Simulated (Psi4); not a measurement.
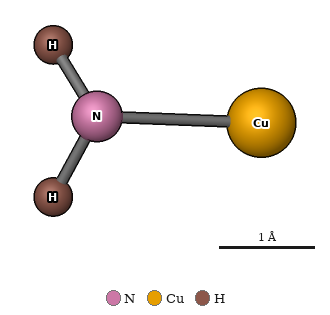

*The structure as given in the input (ball-and-stick view, seen on its broad side). Sticks mark near contacts.*

Bond lengths as drawn: Cu–N 1.83 Å and H–N 1.02 Å.

## Run report: CuNH2, single-point calculation

- system: CuNH2
- method: CCSD/def2-SVPD, RHF (Psi4 1.11)

The geometry comes from this level: PBE0-D4/def2-TZVP.

**Input (calc.py)**
```python
import psi4

psi4.set_memory(1600000000)
psi4.set_num_threads(1)
psi4.set_output_file('cuh2n.out', False)

mol = psi4.geometry("""
0 1
N     -0.277300     0.250900     0.117500
Cu     1.383600    -0.301600     0.652600
H     -0.862400    -0.581500     0.055500
H     -0.188400     0.571900    -0.845900
units angstrom
symmetry c1
""")

options = {'basis': 'def2-SVPD', 'scf_type': 'pk', 'num_frozen_docc': 6, 'guess': 'huckel'}
psi4.set_options(options)

result = psi4.energy('ccsd')
print('E =', round(result, 9))
for k, v in sorted(psi4.core.scalar_variables().items()):
    print(f'{k:45s} {v:18.10f}')
```

Command:
```bash
python calc.py
```

**What the program printed**
```
Psi4 1.11 release

   => Loading Basis Set <=

    Name: DEF2-SVPD
    Role: ORBITAL
    Keyword: BASIS

         ---------------------------------------------------------
                                   SCF
                              RHF Reference
                        1 Threads,   1525 MiB Core
         ---------------------------------------------------------

  ==> Geometry <==

    Molecular point group: c1
    Full point group: C1

    Geometry (in Angstrom), charge = 0, multiplicity = 1:

       Center              X                  Y                   Z               Mass
    ------------   -----------------  -----------------  -----------------  -----------------
         N           -1.317566779321     0.446925326116    -0.413437590722    14.003074004430
         CU           0.343333220679    -0.105574673884     0.121662409278    62.929597720000
         H           -1.902666779321    -0.385474673884    -0.475437590722     1.007825032230
         H           -1.228666779321     0.767925326116    -1.376837590722     1.007825032230

  Running in c1 symmetry.

  Rotational constants: A =      9.28570  B =      0.37218  C =      0.36571 [cm^-1]
  Rotational constants: A = 278378.42078  B =  11157.72144  C =  10963.59142 [MHz]
  Nuclear repulsion =   79.397725323578655

  Charge       = 0
  Multiplicity = 1
  Electrons    = 38
  Nalpha       = 19
  Nbeta        = 19

  ==> Algorithm <==

  SCF Algorithm Type is PK.
  DIIS enabled.
  MOM disabled.
  Fractional occupation disabled.
  Guess Type is HUCKEL.
  Energy threshold   = 1.00e-08
  Density threshold  = 1.00e-08
  Integral threshold = 1.00e-12

  ==> Primary Basis <==

  Basis Set: DEF2-SVPD
    Blend: DEF2-SVPD
    Number of shells: 28
    Number of basis functions: 70
    Number of Cartesian functions: 77
    Spherical Harmonics?: true
    Max angular momentum: 3

  ==> Integral Setup <==

  Using in-core PK algorithm.
   Calculation information:
      Number of atoms:                   4
      Number of AO shells:              28
      Number of primitives:             56
      Number of atomic orbitals:        77
      Number of basis functions:        70

      Integral cutoff                 1.00e-12
      Number of threads:                 1

  Performing in-core PK
  Using 6177710 doubles for integral storage.
  We computed 81385 shell quartets total.
  Whereas there are 82621 unique shell quartets.

  ==> DiskJK: Disk-Based J/K Matrices <==

    J tasked:                  Yes
    K tasked:                  Yes
    wK tasked:                  No
    Memory [MiB]:             1144
    Schwarz Cutoff:          1E-12

  Minimum eigenvalue in the overlap matrix is 1.4253957043E-03.
  Reciprocal condition number of the overlap matrix is 2.3006963284E-04.
    Using symmetric orthogonalization.

  ==> Pre-Iterations <==

   -------------------------------------------------------
    Irrep   Nso     Nmo     Nalpha   Nbeta   Ndocc  Nsocc
   -------------------------------------------------------
     A         70      70      19      19      19       0
   -------------------------------------------------------
    Total      70      70      19      19      19       0
   -------------------------------------------------------

  ==> Iterations <==

                        Total Energy        Delta E     RMS |[F,P]|

   @RHF iter   1: -1691.30380046753544   -1.69130e+03   3.73601e-02 ADIIS/DIIS
   @RHF iter   2: -1652.56425859880642    3.87395e+01   7.53874e-02 ADIIS/DIIS
   @RHF iter   3: -1694.00009117082550   -4.14358e+01   1.05457e-02 ADIIS/DIIS
   @RHF iter   4: -1694.15240770735704   -1.52317e-01   6.28625e-03 ADIIS/DIIS
   @RHF iter   5: -1694.24079299032815   -8.83853e-02   8.61577e-04 ADIIS/DIIS
   @RHF iter   6: -1694.24340161651526   -2.60863e-03   2.18060e-04 ADIIS/DIIS
   @RHF iter   7: -1694.24377296886519   -3.71352e-04   7.17007e-05 DIIS
   @RHF iter   8: -1694.24383053508654   -5.75662e-05   3.38693e-05 DIIS
   @RHF iter   9: -1694.24385105666852   -2.05216e-05   1.39334e-05 DIIS
   @RHF iter  10: -1694.24385448768021   -3.43101e-06   5.67237e-06 DIIS
   @RHF iter  11: -1694.24385511579021   -6.28110e-07   2.56703e-06 DIIS
   @RHF iter  12: -1694.24385522999341   -1.14203e-07   6.31194e-07 DIIS
   @RHF iter  13: -1694.24385523798492   -7.99150e-09   2.05334e-07 DIIS
   @RHF iter  14: -1694.24385523863862   -6.53699e-10   8.17315e-08 DIIS
   @RHF iter  15: -1694.24385523875526   -1.16643e-10   3.81953e-08 DIIS
   @RHF iter  16: -1694.24385523878573   -3.04681e-11   1.33712e-08 DIIS
   @RHF iter  17: -1694.24385523878800   -2.27374e-12   4.56709e-09 DIIS
  Energy and wave function converged.

  ==> Post-Iterations <==

    Orbital Energies [Eh]
    ---------------------

    Doubly Occupied:

       1A   -328.786773     2A    -40.826223     3A    -35.637185
       4A    -35.636790     5A    -35.634513     6A    -15.474915
       7A     -5.018710     8A     -3.334602     9A     -3.330981
      10A     -3.330137    11A     -1.016581    12A     -0.568505
      13A     -0.518529    14A     -0.498807    15A     -0.496420
      16A     -0.496135    17A     -0.481767    18A     -0.386914
      19A     -0.315524

    Virtual:

      20A      0.006043    21A      0.070757    22A      0.076808
      23A      0.097753    24A      0.187758    25A      0.249449
      26A      0.254217    27A      0.315077    28A      0.319929
      29A      0.353049    30A      0.364210    31A      0.367297
      32A      0.420739    33A      0.445936    34A      0.501572
      35A      0.579732    36A      0.581775    37A      0.618455
      38A      0.641418    39A      0.748955    40A      0.759829
      41A      0.780313    42A      1.132370    43A      1.191845
      44A      1.371462    45A      1.379267    46A      1.449124
      47A      1.472759    48A      1.524042    49A      1.546524
      50A      1.667393    51A      1.704086    52A      1.824945
      53A      2.046990    54A      2.168853    55A      2.221167
      56A      2.245645    57A      2.522703    58A      2.619406
      59A      3.055014    60A      3.069088    61A      3.230730
      62A      3.608911    63A      3.974698    64A      6.340029
      65A      6.340081    66A      6.341281    67A      6.341441
      68A      6.351957    69A      6.357503    70A      6.369850

    Final Occupation by Irrep:
              A
    DOCC [    19 ]
    NA   [    19 ]
    NB   [    19 ]

  @RHF Final Energy: -1694.24385523878800

   => Energetics <=

    Nuclear Repulsion Energy =             79.3977253235786549
    One-Electron Energy =               -2523.7031380438338601
    Two-Electron Energy =                 750.0615574814675028
    Total Energy =                      -1694.2438552387880009

Computation Completed

Properties will be evaluated at   0.000000,   0.000000,   0.000000 [a0]

Properties computed using the SCF density matrix

 Multipole Moments:

 ------------------------------------------------------------------------------------
     Multipole            Electronic (a.u.)      Nuclear  (a.u.)        Total (a.u.)
 ------------------------------------------------------------------------------------

 L = 1.  Multiply by 2.5417464519 to convert [e a0] to [Debye]
 Dipole X            :          6.2655695           -4.5308784            1.7346910
 Dipole Y            :         -1.6666455            0.8489829           -0.8176626
 Dipole Z            :          2.5529523           -2.3019292            0.2510232
 Magnitude           :                                                    1.9340987

 ------------------------------------------------------------------------------------

	total time  =          2 seconds =       0.03 minutes
 MINTS: Wrapper to libmints.

   Calculation information:
      Number of threads:                 1
      Number of atoms:                   4
      Number of AO shells:              28
      Number of SO shells:              28
      Number of primitives:             56
      Number of atomic orbitals:        77
      Number of basis functions:        70

      Number of irreps:                  1
      Integral cutoff                 1.00e-12
      Number of functions per irrep: [  70 ]

 OEINTS: Overlap, kinetic, potential, dipole, and quadrupole integrals
         stored in file 35.

      Computing two-electron integrals...done
      Computed 2893948 non-zero two-electron integrals.
        Stored in file 33.

	Wfn Parameters:
	--------------------
	Wavefunction         = CCSD
	Number of irreps     = 1
	Number of MOs        = 70
	Number of active MOs = 64
	AO-Basis             = NONE
	Semicanonical        = false
	Reference            = RHF
	Print Level          = 1

	IRREP	# MOs	# FZDC	# DOCC	# SOCC	# VIRT	# FZVR
	-----	-----	------	------	------	------	------
	 A	   70	    6	    13	    0	    51	    0
	Transforming integrals...
	IWL integrals will be deleted.
	(OO|OO)...
	Presorting SO-basis two-electron integrals.
	Sorting File: SO Ints (nn|nn) nbuckets = 1
	Constructing frozen core operators
	Starting first half-transformation.
	Sorting half-transformed integrals.
	First half integral transformation complete.
	Starting second half-transformation.
	Two-electron integral transformation complete.
	(OO|OV)...
	Starting second half-transformation.
	Two-electron integral transformation complete.
	(OO|VV)...
	Starting second half-transformation.
	Two-electron integral transformation complete.
	(OV|OO)...
	Starting first half-transformation.
	Sorting half-transformed integrals.
	First half integral transformation complete.
	Starting second half-transformation.
	Two-electron integral transformation complete.
	(OV|OV)...
	Starting second half-transformation.
	Two-electron integral transformation complete.
	(OV|VV)...
	Starting second half-transformation.
	Two-electron integral transformation complete.
	(VV|OO)...
	Starting first half-transformation.
	Sorting half-transformed integrals.
	First half integral transformation complete.
	Starting second half-transformation.
	Two-electron integral transformation complete.
	(VV|OV)...
	Starting second half-transformation.
	Two-electron integral transformation complete.
	(VV|VV)...
	Starting second half-transformation.
	Two-electron integral transformation complete.
	Frozen core energy     =  -1525.49004460708534

	Size of irrep 0 of <ab|cd> integrals:      6.765 (MW) /     54.122 (MB)
	Total:                                     6.765 (MW) /     54.122 (MB)

	Size of irrep 0 of <ia|bc> integrals:      1.724 (MW) /     13.796 (MB)
	Total:                                     1.724 (MW) /     13.796 (MB)

	Size of irrep 0 of tijab amplitudes:       0.440 (MW) /      3.517 (MB)
	Total:                                     0.440 (MW) /      3.517 (MB)

	Nuclear Rep. energy          =     79.39772532357865
	SCF energy                   =  -1694.24385523878800
	One-electron energy          =   -456.71584925598802
	Two-electron energy          =    208.56431330070723
	Reference energy             =  -1694.24385523878755

	total time  =          3 seconds =       0.05 minutes
            **************************
            *                        *
            *        CCENERGY        *
            *                        *
            **************************

    Nuclear Rep. energy (wfn)     =   79.397725323578655
    SCF energy          (wfn)     = -1694.243855238788001
    Reference energy    (file100) = -1694.243855238787546

    Input parameters:
    -----------------
    Wave function   =     CCSD
    Reference wfn   =     RHF
    Brueckner       =     No
    Memory (Mbytes) =     1600.0
    Maxiter         =     50
    R_Convergence   =     1.0e-07
    E_Convergence   =     1.0e-06
    Restart         =     Yes
    DIIS            =     Yes
    AO Basis        =     NONE
    ABCD            =     NEW
    Cache Level     =     2
    Cache Type      =     LOW
    Print Level     =     1
    Num. of threads =     1
    # Amps to Print =     10
    Print MP2 Amps? =     No
    Analyze T2 Amps =     No
    Print Pair Ener =     No
    Local CC        =     No
    SCS-MP2         =     False
    SCSN-MP2        =     False
    SCS-CCSD        =     False

MP2 correlation energy -0.5975283366266231
                Solving CC Amplitude Equations
                ------------------------------
  Iter             Energy              RMS        T1Diag      D1Diag    New D1Diag    D2Diag
  ----     ---------------------    ---------   ----------  ----------  ----------   --------
     0        -0.597528336626623    0.000e+00    0.000000    0.000000    0.000000    0.140384
     1        -0.523567611500516    1.384e-01    0.023416    0.084586    0.084586    0.137956
     2        -0.555141639565377    8.029e-02    0.017669    0.068683    0.068683    0.146185
     3        -0.559565960736532    3.423e-02    0.021368    0.088298    0.088298    0.151092
     4        -0.560567057562641    2.205e-02    0.027317    0.119323    0.119323    0.156642
     5        -0.560022000655273    1.484e-02    0.031867    0.144756    0.144756    0.158915
     6        -0.560300175569086    1.031e-02    0.037102    0.174188    0.174188    0.160752
     7        -0.560596133435709    5.919e-03    0.040839    0.195146    0.195146    0.161540
     8        -0.560546275522761    3.195e-03    0.042226    0.203401    0.203401    0.161363
     9        -0.560587304614795    1.622e-03    0.042702    0.206341    0.206341    0.161232
    10        -0.560712332611543    7.008e-04    0.042999    0.208065    0.208065    0.161328
    11        -0.560669718003623    3.779e-04    0.043117    0.208740    0.208740    0.161354
    12        -0.560676767130509    2.161e-04    0.043044    0.208381    0.208381    0.161325
    13        -0.560672599959166    1.116e-04    0.043066    0.208507    0.208507    0.161334
    14        -0.560668854134327    6.654e-05    0.043064    0.208510    0.208510    0.161327
    15        -0.560668639454640    4.308e-05    0.043066    0.208524    0.208524    0.161326
    16        -0.560668558135916    3.304e-05    0.043068    0.208539    0.208539    0.161328
    17        -0.560668871490485    2.527e-05    0.043067    0.208533    0.208533    0.161331
    18        -0.560669401662993    1.362e-05    0.043066    0.208528    0.208528    0.161333
    19        -0.560669261960652    7.018e-06    0.043065    0.208523    0.208523    0.161334
    20        -0.560669081060552    4.440e-06    0.043065    0.208518    0.208518    0.161334
    21        -0.560669116144901    2.422e-06    0.043064    0.208517    0.208517    0.161334
    22        -0.560668987357572    1.505e-06    0.043064    0.208516    0.208516    0.161334
    23        -0.560669007455858    9.857e-07    0.043064    0.208516    0.208516    0.161334
    24        -0.560669013912879    7.136e-07    0.043064    0.208515    0.208515    0.161334
    25        -0.560669015734621    4.877e-07    0.043064    0.208515    0.208515    0.161334
    26        -0.560669026476087    3.235e-07    0.043064    0.208515    0.208515    0.161334
    27        -0.560669019621545    2.234e-07    0.043064    0.208515    0.208515    0.161334
    28        -0.560669018716624    1.619e-07    0.043064    0.208515    0.208515    0.161334
    29        -0.560669015878398    1.167e-07    0.043064    0.208515    0.208515    0.161334
    30        -0.560669016593523    8.277e-08    0.043064    0.208515    0.208515    0.161334

    Iterations converged.

    Largest TIA Amplitudes:
             12   0         0.1170692120
             11   0        -0.0942192286
              7   0        -0.0767928195
             12   4         0.0609071294
             11   4        -0.0571528533
              7   4        -0.0455452017
              6   0         0.0448523602
             12   2         0.0304077239
             11   3        -0.0293548116
              6   4         0.0278904863

    Largest TIjAb Amplitudes:
     12  12   0   0        -0.0293929868
     12  12   9   9        -0.0241543630
     12  12  10  10        -0.0217215172
      8   8  24  24        -0.0209513014
     12  12   0   4        -0.0181789373
     12  12   4   0        -0.0181789373
     12  12   2   9        -0.0173888980
     12  12   9   2        -0.0173888980
      5   5  15  15        -0.0170640836
     12  12  25  25        -0.0169454095

    SCF energy       (wfn)                    = -1694.243855238788001
    Reference energy (file100)                = -1694.243855238787546

    Opposite-spin MP2 correlation energy      =   -0.401728611054005
    Same-spin MP2 correlation energy          =   -0.195799725572618
    Singles MP2 correlation energy            =   -0.000000000000000
    MP2 correlation energy                    =   -0.597528336626623
      * MP2 total energy                      = -1694.841383575414056

    Opposite-spin CCSD correlation energy     =   -0.396110690458499
    Same-spin CCSD correlation energy         =   -0.164558326135026
    Singles CCSD correlation energy           =    0.000000000000000
    CCSD correlation energy                   =   -0.560669016593523
      * CCSD total energy                     = -1694.804524255381011
```

**Standard output**
```
E = -1694.804524255
CC D1 DIAGNOSTIC                                    0.2085149350
CC D2 DIAGNOSTIC                                    0.1613336705
CC NEW D1 DIAGNOSTIC                                0.2085149350
CC T1 DIAGNOSTIC                                    0.0430641002
CCSD CORRELATION ENERGY                            -0.5606690166
CCSD DOUBLES ENERGY                                -0.5606690166
CCSD ITERATIONS                                    30.0000000000
CCSD OPPOSITE-SPIN CORRELATION ENERGY              -0.3961106905
CCSD SAME-SPIN CORRELATION ENERGY                  -0.1645583261
CCSD SINGLES ENERGY                                 0.0000000000
CCSD TOTAL ENERGY                               -1694.8045242554
CURRENT CORRELATION ENERGY                         -0.5606690166
CURRENT ENERGY                                  -1694.8045242554
CURRENT REFERENCE ENERGY                        -1694.2438552388
DD SOLVATION ENERGY                                 0.0000000000
HF KINETIC ENERGY                                1693.5418050296
HF POTENTIAL ENERGY                             -3387.7856602683
HF TOTAL ENERGY                                 -1694.2438552388
HF VIRIAL RATIO                                     2.0004145455
MP2 CORRELATION ENERGY                             -0.5975283366
MP2 DOUBLES ENERGY                                 -0.5975283366
MP2 OPPOSITE-SPIN CORRELATION ENERGY               -0.4017286111
MP2 SAME-SPIN CORRELATION ENERGY                   -0.1957997256
MP2 SINGLES ENERGY                                 -0.0000000000
MP2 TOTAL ENERGY                                -1694.8413835754
NUCLEAR REPULSION ENERGY                           79.3977253236
ONE-ELECTRON ENERGY                             -2523.7031380438
PCM POLARIZATION ENERGY                             0.0000000000
PE ENERGY                                           0.0000000000
SCF ITERATION ENERGY                            -1694.2438552388
SCF ITERATIONS                                     17.0000000000
SCF TOTAL ENERGY                                -1694.2438552388
TWO-ELECTRON ENERGY                               750.0615574815
```

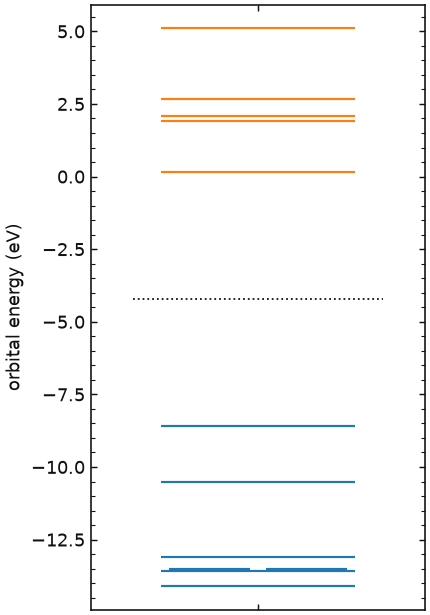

*Orbital energies near the frontier (SCF reference); the dotted line parts filled from empty levels, and levels within 0.02 eV of each other stand side by side.*

Highest filled −8.59 eV, lowest empty 0.16 eV, 8.75 eV apart.

**Summary**

```json
{"quantity": "outcome", "value": "converged"}
{"quantity": "total energy", "value": "−1694.804524 hartree"}
{"quantity": "SCF energy", "value": "−1694.243855 hartree"}
{"quantity": "MP2 energy", "value": "−1694.841384 hartree"}
{"quantity": "CCSD energy", "value": "−1694.804524 hartree"}
{"quantity": "correlation energy", "value": "−0.560669 hartree"}
{"quantity": "basis functions", "value": "70"}
{"quantity": "T1 diagnostic", "value": "0.043"}
{"quantity": "HOMO of the SCF reference", "value": "−8.59 eV"}
{"quantity": "LUMO of the SCF reference", "value": "0.16 eV"}
{"quantity": "hardware", "value": "1 thread of Intel Xeon @ 2.50GHz (Skylake/Cascade Lake), 64 GiB of memory available, shared host"}
{"quantity": "wall time", "value": "29 s"}
{"quantity": "peak memory", "value": "0.36 GiB"}
```

**Notes**

The record of the run, not the program, notes: large T1.
